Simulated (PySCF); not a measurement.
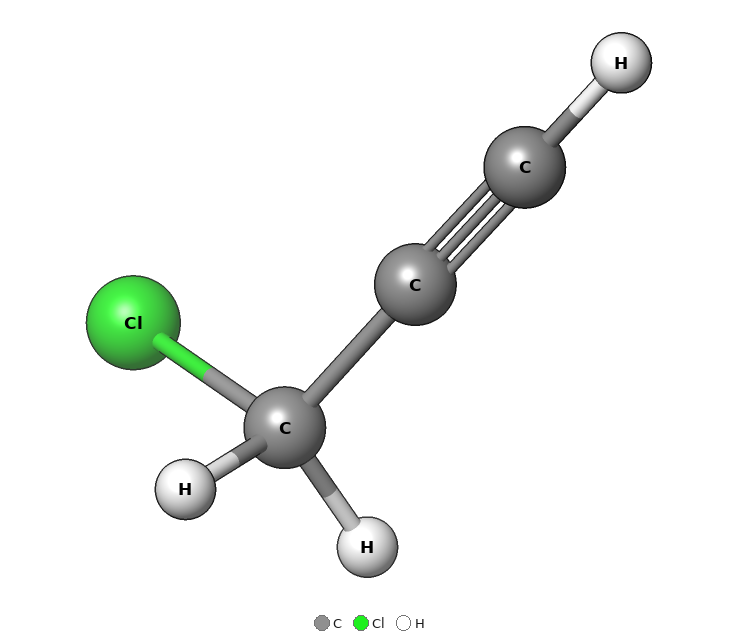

Simulated data, not a measurement (program: PySCF).

Ball-and-stick drawing of a structure. Multiple sticks mark multiple bonds (one Kekulé form).

What is the molecular formula?

Answer. C₃H₃Cl, 7 atoms: 3 carbon, 3 hydrogen and 1 chlorine.

Does it have rings?

Answer. It has no ring.

How many sets of symmetry-equivalent atoms are there?

Answer. 6: 1 C, 1 C, 1 C, 1 Cl, 1 H, 2 H.

Name some functional groups or characteristic bonds that it holds.

Answer. Among them: alkyne, C–Cl bond.

The PBE0-D3(BJ)/def2-TZVP geometry optimisation behind this (7 atoms in its input) took 59 s of wall time on one thread of Arm Neoverse N1, with a peak memory of 0.58 GiB. The host was shared, so the time is rough.
